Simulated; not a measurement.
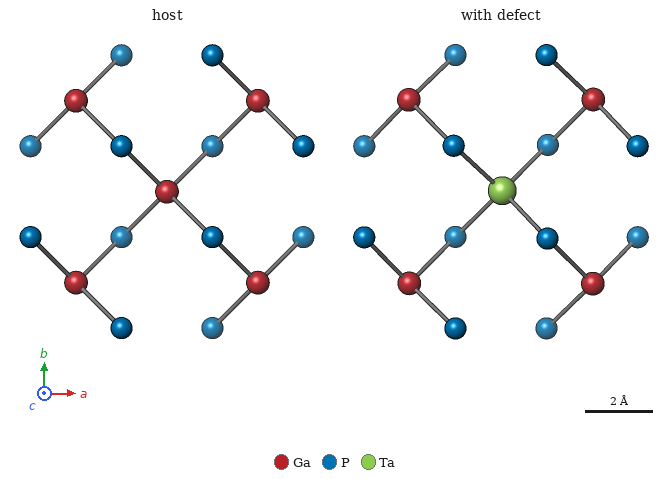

Left: perfect GaP. Right: the same region with one point defect, after relaxing the atoms in a supercell of 64 sites. Style: ball-and-stick. Shown: the atoms within 5.4 Å of one point, in a slice 4.2 Å thick across the line of sight, along the c axis.

The calculation used DFT, PBEsol, PAW, plane waves. Set-up: plane-wave cutoff 420 eV; k-point mesh 1 × 1 × 1; mesh shifted by (0.25, 0.25, 0.25); collinear spin. Fermi-Dirac smearing of 0.01 eV. A uniform background neutralises the charged cell. The axes drawn are those of the host's conventional cell.

What kind of defect was made?

Answer. A gallium atom is replaced by tantalum.

The charge state of the cell is +1.

How does the lattice respond?

Answer. In the host the Ga atom has 4 P at 2.35 Å; the Ta atom ends with 4 P at 2.39 to 2.40 Å. Of the host's atoms, a phosphorus atom moves furthest from its site, by 0.07 Å. The Ta atom itself moves 0.05 Å from where it was put. The cell's net moment is 1.00 μB.

Limits of the set-up: the cell is charged, on a uniform background, and energies carry no finite-size correction.

Run time: the PBEsol relaxation behind this (64 atoms in its input) took 9.3 s of wall time on one NVIDIA GB200 GPU, with 8 threads of Arm Neoverse V2. The machine was shared with other jobs. The program was a development build.
